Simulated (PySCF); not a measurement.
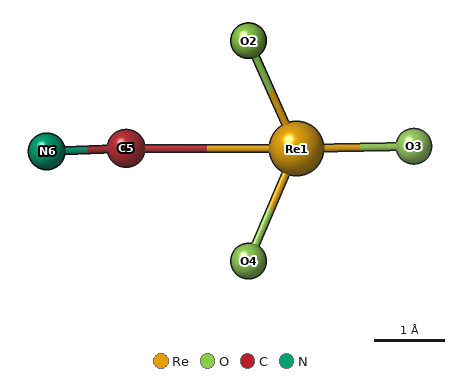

Starting structure of ReCNO3. A ball-and-stick model, seen face on.

The start is a saddle point found before, displaced along its imaginary mode.

These are results of RKS B3LYP, Re def2-SVP with ECP60, O def2-SVP, C def2-SVP, N def2-SVP; non-relativistic Hamiltonian with scalar-relativistic core potentials; density fitting in PySCF, not measurements.

Input
```
mol = gto.M(atom='''
Re     0.00000     0.28749     0.00835
O      1.59135    -0.42182    -0.20017
O      0.00000     1.98548     0.11063
O     -1.59135    -0.42182    -0.20017
C      0.00000    -2.14160     0.25000
N      0.00000    -3.30731     0.00515''',
    basis={'Re': 'def2-SVP', 'O': 'def2-SVP', 'C': 'def2-SVP', 'N': 'def2-SVP'},
    ecp={'Re': 'def2-SVP'},
    charge=0, spin=0)
mf = dft.RKS(mol, xc='B3LYP')
mf.grids.atom_grid = (50, 194)  # f atoms: at least (60, 302), unpruned
mf = mf.density_fit()  # Re def2-universal-JKFIT, O def2-universal-JKFIT, C def2-universal-JKFIT, N def2-universal-JKFIT
mf.conv_tol = 1e-08; mf.max_cycle = 55
mf.kernel(dm0)
# quasi-Newton relaxation in Cartesian coordinates to a largest gradient under 0.00045 Eh/bohr, steps kept in the point group
```

Launched with:
```bash
OMP_NUM_THREADS=2 python run.py
```

**What does the optimiser find from here?**

O3 moves most after the best rigid fit: 1.50 Å. By element the largest moves are O 1.50 Å, N 0.84 Å, Re 0.43 Å, C 0.23 Å. Near-neighbour distances that change, for instance: Re1–C5 2.441 → 2.059 Å, Re1–O2 1.755 → 1.703 Å, C5–N6 1.191 → 1.164 Å. Among the angles between lasting bonds that change: O3–Re1–C5 170.9° → 107.8°, O2–Re1–C5 67.0° → 107.7°, O2–Re1–O4 130.2° → 111.1°. The energy falls by 456.6 kJ/mol in 24 geometry steps. Largest force component: 2.7 eV/Å at the start, 0.022 eV/Å at the end.

The structure at the end:

```xyz
6

Re    0.0000   -0.0819   -0.2020
O     1.4044    0.1514   -1.1369
O     0.0000    0.9285    1.1693
O    -1.4044    0.1514   -1.1369
C     0.0000   -2.0333    0.4537
N     0.0000   -3.1358    0.8267
```

The end point in the same view:

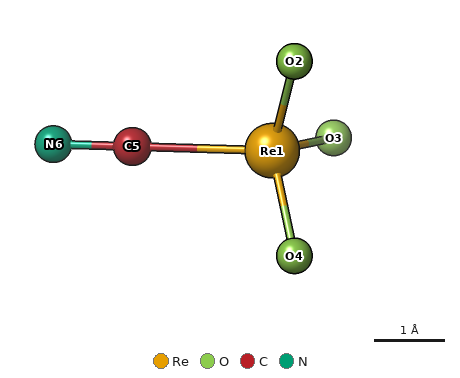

The PySCF run behind this (6 atoms in its input) needed 74 s (wall time) on 2 threads of Intel Xeon 6975P-C (Granite Rapids). The host was shared with other jobs.
